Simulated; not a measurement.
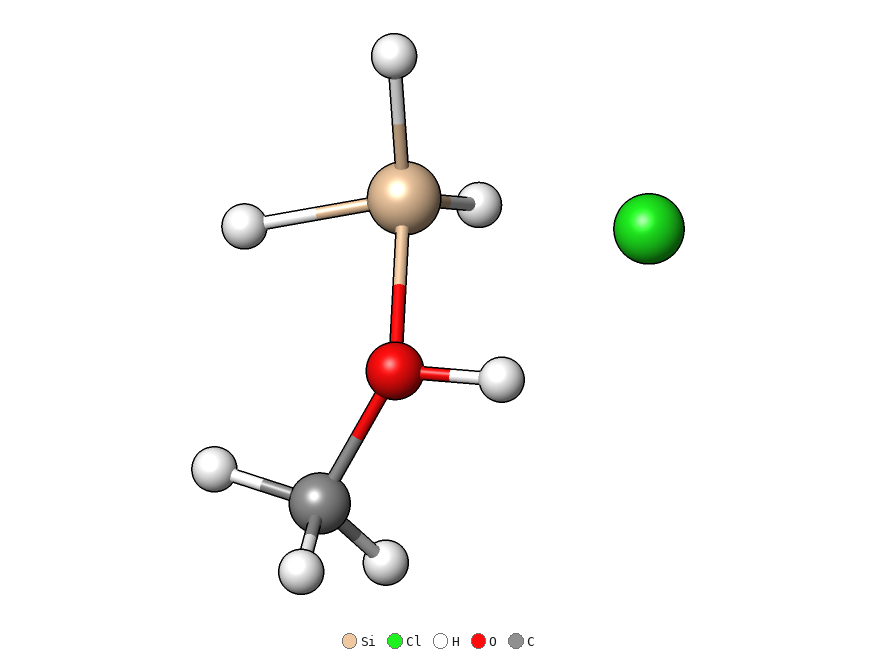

Sticks follow a distance rule. Harmonic vibrations computed with RKS PBE0-D4/def2-TZVP at a stationary point of the same level.

Question: Minimum or transition state?

Answer: A first-order saddle point: one imaginary frequency, 84i cm⁻¹.

Question: List the wavenumbers.

Answer: 27 modes: 84i, 101, 120, 215, 270, 358, 494, 673, 713, 828, 878, 1025, 1060, 1064, 1149, 1184, 1287, 1457, 1492, 1498, 2086, 2245, 2282, 3057, 3085, 3169, 3191 cm⁻¹.

Cost: a run of the PBE0-D4/def2-TZVP vibrational analysis behind this (11 atoms in its input) took 2 min (wall time) on 4 threads of Arm Neoverse V2. The host was shared, and the program was a development build.
